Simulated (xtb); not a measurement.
# GFN2-xTB run of CH4BFO (SMILES BOCF)

What is the vertical ionisation energy of CH4BFO at GFN2-xTB? 

The calculation is run with xtb 6.7.1.

18 further runs of the same task are left out: 18 set aside as unsound or not needed.

### Step 1. The structure to begin with

CH4BFO has 8 atoms, charge 0, and is taken as a singlet. As SMILES, `BOCF`. The shape is that of a PBE0-D4/def2-TZVP optimisation. This is one conformer, not always the lowest.

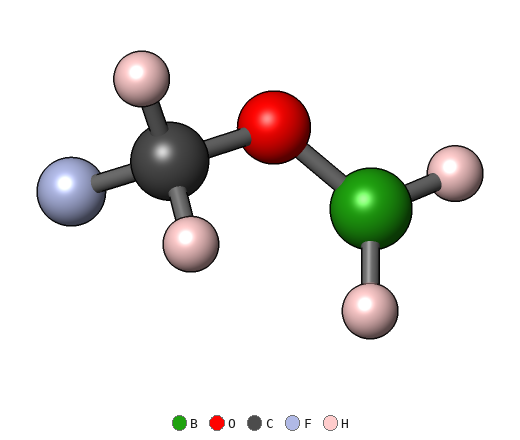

The structure, seen from a chosen angle (boron green, oxygen red, carbon dark grey, fluorine light blue, hydrogen pink).

### Step 2. Energy and forces at GFN2-xTB

Contents of .CHRG:

```
0
```

Contents of .UHF:

```
0
```

Contents of input.xyz:

```xyz
8
start
B     -0.89560     0.80750     0.57570
O      0.20880     0.04210     0.70430
C      0.77910    -0.58990    -0.39290
F      0.42480    -1.90610    -0.37580
H     -1.36990     0.98880    -0.51240
H     -1.34100     1.28320     1.57540
H      0.42050    -0.15260    -1.33050
H      1.86550    -0.53000    -0.29950
```

On the command line:

```console
$ xtb input.xyz --gfn 2 --json --grad --parallel 1 | tee out.txt
```

The program printed, shortened:

```text
* xtb version 6.7.1
[...]
          :  # basis functions                  20          :
[...]
          :  # electrons                        24          :
[...]
          :  Hamiltonian                  GFN2-xTB          :
[...]
          :  net charge                          0          :
          :  unpaired electrons                  0          :
[...]
   *** convergence criteria satisfied after 12 iterations ***
[...]
         ::                     SUMMARY                     ::
         :::::::::::::::::::::::::::::::::::::::::::::::::::::
         :: total energy             -14.247401569116 Eh    ::
         :: gradient norm              0.025754481730 Eh/a0 ::
         :: HOMO-LUMO gap              5.523782579775 eV    ::
         ::.................................................::
         :: SCC energy               -14.330608740123 Eh    ::
         :: -> isotropic ES            0.048457154635 Eh    ::
         :: -> anisotropic ES          0.003781249992 Eh    ::
         :: -> anisotropic XC         -0.006473674872 Eh    ::
         :: -> dispersion             -0.002735972010 Eh    ::
         :: repulsion energy           0.083207171006 Eh    ::
         :: add. restraining           0.000000000000 Eh    ::
         :: total charge               0.000000000000 e     ::
         :::::::::::::::::::::::::::::::::::::::::::::::::::::
[...]
        12        2.0000           -0.4358173             -11.8592 (HOMO)
        13                         -0.2328220              -6.3354 (LUMO)
[...]
     #   Z          covCN         q      C6AA      α(0)
     1   5          2.671     0.325    16.819     6.897
     2   8          1.640    -0.285    18.752     5.845
     3   6          3.510     0.237    18.156     6.301
     4   9          0.784    -0.232    11.571     4.018
     5   1          0.926    -0.102     5.637     3.713
     6   1          0.930    -0.067     4.541     3.332
     7   1          0.924     0.055     2.256     2.349
     8   1          0.924     0.069     2.095     2.264
[...]
     #   Z sym  total        # sym  WBO       # sym  WBO       # sym  WBO
 ---------------------------------------------------------------------------
     1   5      3.251 --     2      1.284     6      0.967     5      0.963
     2   8      2.357 --     1      1.284     3      1.000
     3   6      3.887 --     2      1.000     8      0.960     7      0.958
                             4      0.943
     4   9      1.026 --     3      0.943
     5   1      0.990 --     1      0.963
     6   1      0.995 --     1      0.967
     7   1      0.997 --     3      0.958
     8   1      0.995 --     3      0.960
 ---------------------------------------------------------------------------
[...]
molecular dipole:
                 x           y           z       tot (Debye)
 q only:        0.222       0.606      -0.315
   full:        0.399       0.608      -0.448       2.172
molecular quadrupole (traceless):
[...]
          | TOTAL ENERGY              -14.247401569116 Eh   |
          | GRADIENT NORM               0.025754481730 Eh/α |
          | HOMO-LUMO GAP               5.523782579775 eV   |
           -------------------------------------------------
[...]
```

Standard error:

```text
normal termination of xtb
```

Wall time 0.021 s (1 thread of Arm Neoverse V2, shared host).

### Step 3. The doublet cation, same level

Contents of struc.xyz:

```xyz
8
CH4BFO
B     -0.89560000     0.80750000     0.57570000
O      0.20880000     0.04210000     0.70430000
C      0.77910000    -0.58990000    -0.39290000
F      0.42480000    -1.90610000    -0.37580000
H     -1.36990000     0.98880000    -0.51240000
H     -1.34100000     1.28320000     1.57540000
H      0.42050000    -0.15260000    -1.33050000
H      1.86550000    -0.53000000    -0.29950000
```

On the command line:

```console
$ xtb struc.xyz --json --grad --gfn 2 -c 1 --uhf 1 > struc.out 2> xtb.err
```

The program printed, shortened:

```text
* xtb version 6.7.1
[...]
          :  # basis functions                  20          :
[...]
          :  # electrons                        23          :
[...]
          :  Hamiltonian                  GFN2-xTB          :
[...]
          :  net charge                          1          :
          :  unpaired electrons                  1          :
[...]
   *** convergence criteria satisfied after 17 iterations ***
[...]
         ::                     SUMMARY                     ::
         :::::::::::::::::::::::::::::::::::::::::::::::::::::
         :: total energy             -13.684708989051 Eh    ::
         :: gradient norm              0.100342246659 Eh/a0 ::
         :: HOMO-LUMO gap              4.841680567342 eV    ::
         ::.................................................::
         :: SCC energy               -13.767916160057 Eh    ::
         :: -> isotropic ES            0.144640930529 Eh    ::
         :: -> anisotropic ES         -0.002280657515 Eh    ::
         :: -> anisotropic XC         -0.002178892500 Eh    ::
         :: -> dispersion             -0.001917054060 Eh    ::
         :: repulsion energy           0.083207171006 Eh    ::
         :: add. restraining           0.000000000000 Eh    ::
         :: total charge               1.000000000000 e     ::
         :::::::::::::::::::::::::::::::::::::::::::::::::::::
[...]
        12        1.0728           -0.6854189             -18.6512 (HOMO)
        13                         -0.5074904             -13.8095 (LUMO)
[...]
     #   Z          covCN         q      C6AA      α(0)
     1   5          2.671     0.316    16.941     6.922
     2   8          1.640    -0.111    16.018     5.402
     3   6          3.510     0.205    18.621     6.382
     4   9          0.784    -0.097    10.229     3.778
     5   1          0.926     0.155     1.359     1.823
     6   1          0.930     0.184     1.185     1.702
     7   1          0.924     0.170     1.264     1.758
     8   1          0.924     0.179     1.211     1.721
[...]
          | TOTAL ENERGY              -13.684708989051 Eh   |
          | GRADIENT NORM               0.100342246659 Eh/α |
          | HOMO-LUMO GAP               4.841680567342 eV   |
           -------------------------------------------------
[...]
```

Standard error:

```text
normal termination of xtb
```

Wall time 0.022 s (1 thread of Arm Neoverse V2, shared host).

### Step 4. What came out

Level: GFN2-xTB.

| quantity | value |
| --- | --- |
| singlet CH4BFO: total energy | -14.24740 Eh |
| singlet CH4BFO: dipole moment | 2.17 D |
| singlet CH4BFO: HOMO energy | -11.86 eV |
| singlet CH4BFO: LUMO energy | -6.34 eV |
| singlet CH4BFO: HOMO–LUMO gap | 5.52 eV |
| singlet CH4BFO: dispersion energy | -7.18 kJ/mol |
| singlet CH4BFO: largest force on an atom | 0.729 eV/Å |
| singlet CH4BFO: mean polarisability (D4 model) | 34.7 bohr³ |
| doublet cation: total energy | -13.68471 Eh |
| doublet cation: HOMO energy (partly filled) | -18.65 eV |
| doublet cation: LUMO energy | -13.81 eV |
| doublet cation: dispersion energy | -5.03 kJ/mol |
| doublet cation: largest force on an atom | 3.879 eV/Å |
| doublet cation: mean polarisability (D4 model) | 29.5 bohr³ |
| vertical ionisation energy (to the doublet cation) | 15.312 eV |

**Reading.** The vertical ionisation energy comes to 15.31 eV (1477 kJ/mol). The largest force (singlet CH4BFO) is 0.73 eV/Å: the shape isn't a stationary point for this species at this level. xTB total energies overstate such differences by several eV unless an empirical shift is taken off; none is applied here. Mulliken charges (doublet cation) run from -0.11 on O2 to +0.32 on B1.
